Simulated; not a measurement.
A series of calculations on GeH5Br

**1. Relaxation**

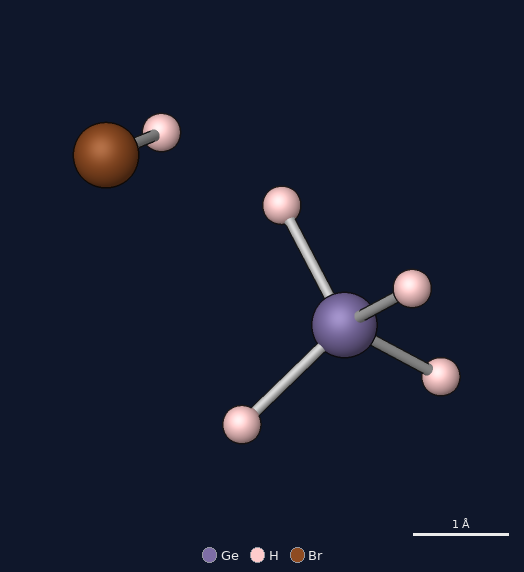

Starting structure of GeH5Br. A ball-and-stick model, seen from a free direction.

The run was meant to prepare an end point of a later path (reaction) calculation, from a guessed geometry; whether the relaxed structure still is that end point isn't judged here.

The calculation used RHF/def2-SVP.

The input:
```yaml
crystal:
  periodic: [false, false, false]
  atoms:
    - { symbol: Ge, position_ang: [0.221084, 0.0, -0.089589] }
    - { symbol: H, position_ang: [0.1259, 0.0, 1.452655] }
    - { symbol: H, position_ang: [1.704354, 0.0, -0.479545] }
    - { symbol: H, position_ang: [-0.457701, 1.257495, -0.630155] }
    - { symbol: H, position_ang: [-0.457701, -1.257495, -0.630155] }
    - { symbol: Br, position_ang: [-3.018077, 0.0, 1.506846] }
    - { symbol: H, position_ang: [-1.639258, 0.0, 2.064944] }
basis:
  gaussian: { orbitals: def2-SVP }
hamiltonian:
  xc: hf
relax:
  f_tol: 0.03
  max_steps: 50
```

Launched with:
```bash
dft run input.yaml --threads 1 --pin off --max-ram 2048MiB --backend cpu --events-out ev --progress --plain --runs-dir out
```

### What does the optimiser find from here?

The energy falls by 25.6 kJ/mol in 13 accepted moves (16 points after the start). Largest force component: 2 eV/Å at the start, 0.017 eV/Å at the end. The line search rejected the trial steps at points 6, 10, 12 of the run, counted from 0. The forces were under the threshold at step 7 (counted from 0), but the run went on from there. The atom that moves furthest after the best rigid fit is H7 (1.26 Å). By element the largest moves are H 1.26 Å, Br 0.53 Å, Ge 0.35 Å. Among the contacts that change: Br6–H7 1.487 → 1.408 Å, Ge1–H2 1.545 → 1.534 Å. The run took 35 s on 1 thread of Arm Neoverse V2, with other jobs on the host, peak memory 0.18 GiB.

The structure at the end:

```xyz
7

Ge    0.5059    0.0000   -0.2932
H     0.5002    0.0000    1.2410
H     1.9575    0.0000   -0.7896
H    -0.2080    1.2538   -0.8089
H    -0.2080   -1.2538   -0.8089
Br   -3.4705    0.0000    1.7743
H    -2.5984    0.0000    2.8803
```

After the run, drawn alike:

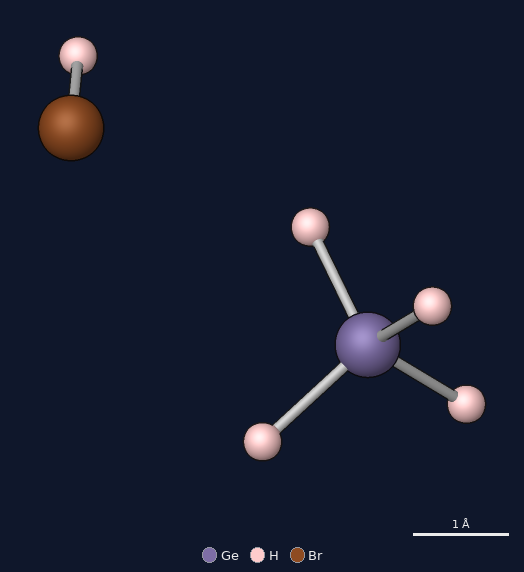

Limits of the set-up: Hartree-Fock leaves out electron correlation.

**2. Relaxation**

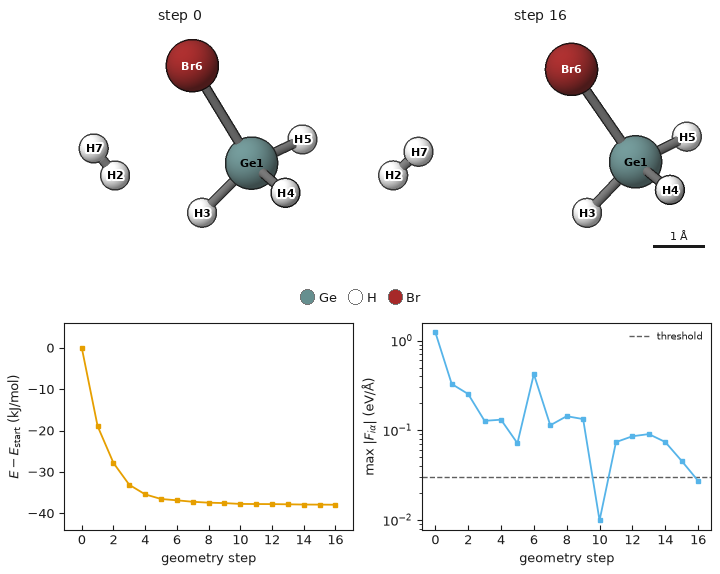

First and last geometry of a relaxation of GeH$_{5}$Br, with the history of the run. Style: ball-and-stick. Shown at a tilt.

The run was meant to prepare an end point of a later path (reaction) calculation, from a guessed geometry; whether the relaxed structure still is that end point isn't judged here.

These are results of an electronic-structure code, RHF/def2-SVP, not measurements.

Input file:
```yaml
crystal:
  periodic: [false, false, false]
  atoms:
    - { symbol: Ge, position_ang: [-0.497371, 0.0, -0.457916] }
    - { symbol: H, position_ang: [0.168755, 0.0, 2.228886] }
    - { symbol: H, position_ang: [0.729212, 0.0, 0.434233] }
    - { symbol: H, position_ang: [-0.555301, 1.265662, -1.304223] }
    - { symbol: H, position_ang: [-0.5553, -1.265662, -1.304223] }
    - { symbol: Br, position_ang: [-2.451725, 0.0, 0.895152] }
    - { symbol: H, position_ang: [-0.35967, 0.0, 2.703091] }
basis:
  gaussian: { orbitals: def2-SVP }
hamiltonian:
  xc: hf
relax:
  f_tol: 0.03
  max_steps: 50
```

Command:
```bash
dft run input.yaml --threads 1 --pin off --max-ram 2048MiB --backend cpu --events-out ev --progress --plain --runs-dir out
```

Question: What do the curves and the structures tell?

Answer: It converged. H2 moves most after the best rigid fit: 1.64 Å. Largest moves by element: H 1.64 Å, Ge 0.48 Å, Br 0.39 Å. Among the contacts that change: Ge1–Br6 2.377 → 2.330 Å, H2–H7 0.710 → 0.748 Å, Ge1–H3 1.517 → 1.527 Å. Bond angles that change, for instance: H3–Ge1–Br6 109.3° → 107.0°. Over 16 geometry steps the energy falls by 37.9 kJ/mol. Largest force component: 1.2 eV/Å at the start, 0.027 eV/Å at the end. The forces were under the threshold at step 10 (counted from 0), but the run went on from there.

```json
{"step": "0", "E − E(0), kJ/mol": "0.00", "largest force component, eV/Å": "1.2407"}
{"step": "1", "E − E(0), kJ/mol": "-18.95", "largest force component, eV/Å": "0.3281"}
{"step": "2", "E − E(0), kJ/mol": "-27.84", "largest force component, eV/Å": "0.2537"}
{"step": "3", "E − E(0), kJ/mol": "-33.12", "largest force component, eV/Å": "0.1274"}
{"step": "4", "E − E(0), kJ/mol": "-35.42", "largest force component, eV/Å": "0.1312"}
{"step": "5", "E − E(0), kJ/mol": "-36.54", "largest force component, eV/Å": "0.0717"}
{"step": "6", "E − E(0), kJ/mol": "-36.86", "largest force component, eV/Å": "0.4225"}
{"step": "7", "E − E(0), kJ/mol": "-37.21", "largest force component, eV/Å": "0.1136"}
{"step": "8", "E − E(0), kJ/mol": "-37.43", "largest force component, eV/Å": "0.1435"}
{"step": "9", "E − E(0), kJ/mol": "-37.53", "largest force component, eV/Å": "0.1333"}
{"step": "10", "E − E(0), kJ/mol": "-37.73", "largest force component, eV/Å": "0.0099"}
{"step": "11", "E − E(0), kJ/mol": "-37.76", "largest force component, eV/Å": "0.0738"}
{"step": "12", "E − E(0), kJ/mol": "-37.77", "largest force component, eV/Å": "0.0857"}
{"step": "13", "E − E(0), kJ/mol": "-37.82", "largest force component, eV/Å": "0.0907"}
{"step": "14", "E − E(0), kJ/mol": "-37.88", "largest force component, eV/Å": "0.0740"}
{"step": "15", "E − E(0), kJ/mol": "-37.90", "largest force component, eV/Å": "0.0455"}
{"step": "16", "E − E(0), kJ/mol": "-37.93", "largest force component, eV/Å": "0.0273"}
```

Limits of the set-up: Hartree-Fock leaves out electron correlation.

**3. Path**

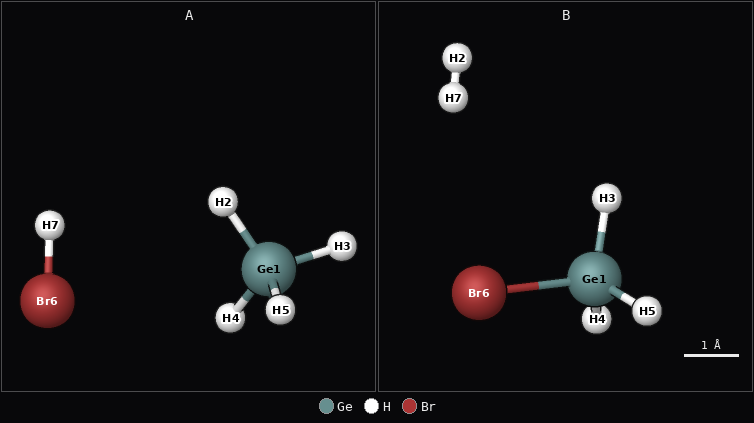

The two relaxed end points of a path for GeH5Br, made up at the start of GeH$_{4}$ and HBr. A ball-and-stick model, seen at a tilt.

All numbers below come from RHF/def2-SVP.

Set-up: 5 movable images; climbing image; force threshold 0.03 eV/Å; iteration limit 60.

Start:
```xyz
7

Ge    0.5095    0.0000   -0.2882
H     0.4963    0.0000    1.2460
H     1.9636    0.0000   -0.7774
H    -0.2018    1.2538   -0.8074
H    -0.2018   -1.2538   -0.8074
Br   -3.4769    0.0000    1.7596
H    -2.6103    0.0000    2.8699
```

End:
```xyz
7

Ge   -0.3262    0.0000   -0.9245
H    -0.2679    0.0000    3.9670
H     0.7366    0.0000    0.1713
H    -0.2531    1.2625   -1.7783
H    -0.2531   -1.2625   -1.7783
Br   -2.4003    0.0000    0.1362
H    -0.7574    0.0000    3.4015
```

### Predict the minimum-energy path and its barrier.

The highest point, image 3, lies 219.2 kJ/mol above the start and 261.7 kJ/mol above the end; the end is at −42.5 kJ/mol relative to the start. Breaking: Br6–H7 (1.41 → 2.05 at the top → 3.66 Å), Ge1–H2 (1.53 → 1.84 at the top → 4.89 Å). Forming: Ge1–Br6 (4.48 → 2.97 at the top → 2.33 Å), H2–H7 (3.51 → 0.83 at the top → 0.75 Å). The band converged in 13 iterations. The largest component of the band force went from 7 to 0.028 eV/Å. The climbing image converged on the top of the path. Its vibrational analysis gives one imaginary mode (727i cm⁻¹), as a transition state must have.

Energies of the converged images:

| image | path (Å) | E (kJ/mol) |
| --- | --- | --- |
| 0 | 0.00 | 0.0 |
| 1 | 0.98 | 2.3 |
| 2 | 1.96 | 36.7 |
| 3 | 2.94 | 219.2 |
| 4 | 4.21 | 41.9 |
| 5 | 5.47 | -38.0 |
| 6 | 6.74 | -42.5 |

The geometry at the top of the path:

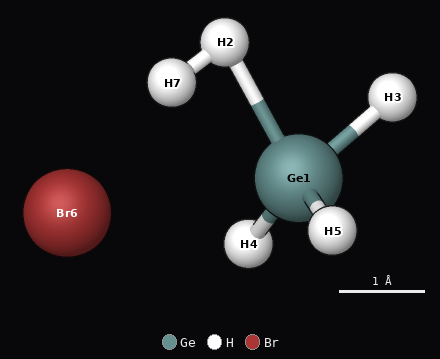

Limits of the set-up: the start holds two separate molecules, 3.5 Å apart at their closest, whose relative position is a soft coordinate and is computed without a dispersion correction; Hartree-Fock leaves out electron correlation.

The run took 2.3 min on 1 thread of Arm Neoverse V2, with other jobs on the host, peak memory 0.19 GiB.
